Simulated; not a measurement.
```yaml
crystal:
  periodic: [false, false, false]
  atoms:
    - {symbol: Si, position_ang: [0.018847, 1.232281, -0.463494]}
    - {symbol: C, position_ang: [1.071853, -0.334370, -0.356388]}
    - {symbol: H, position_ang: [-2.096260, 0.123947, 1.234725]}
    - {symbol: Cl, position_ang: [-1.211060, 0.533900, 2.073587]}
    - {symbol: Cl, position_ang: [-1.707728, 0.362868, -1.369020]}
    - {symbol: H, position_ang: [1.489186, -0.488445, -1.361479]}
    - {symbol: H, position_ang: [1.912546, -0.192335, 0.328516]}
    - {symbol: H, position_ang: [0.522517, -1.237843, -0.086447]}
basis:
  gaussian: {orbitals: def2-TZVPP}
hamiltonian: {xc: {name: CAM-B3LYP}, dispersion: d4}
```

Work out the structure from the coordinates.

Formula CH₄Cl₂Si. Judged by distances it falls into 2 fragments: CH3ClSi, HCl. The point group is C1. Coordination: 1 Si bent; 1 C tetrahedral.

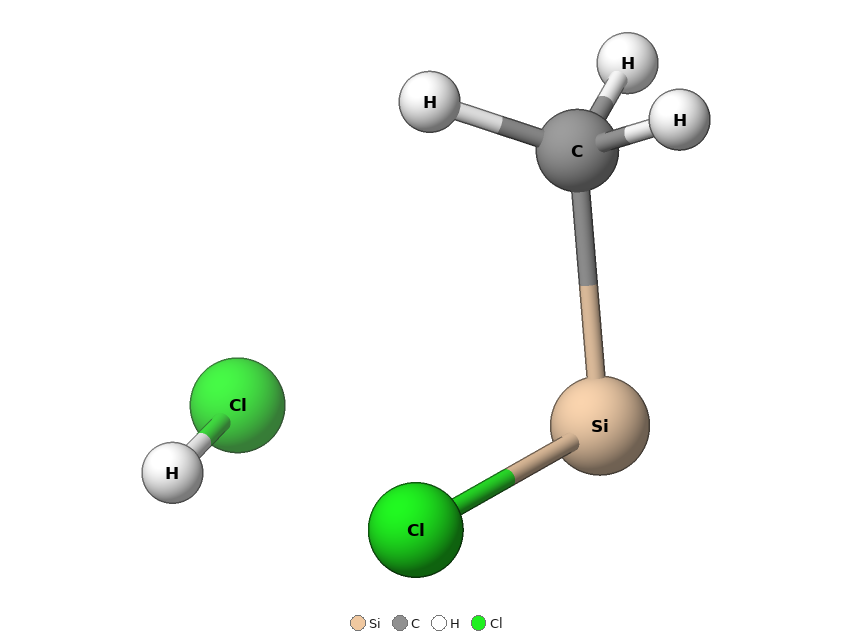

Figure made from data computed with an electronic-structure code.

Run time: the CAM-B3LYP-D4/def2-TZVPP run behind this (8 atoms in its input) needed 3 s of wall time on 4 threads (processor not recorded). The program was a development build.
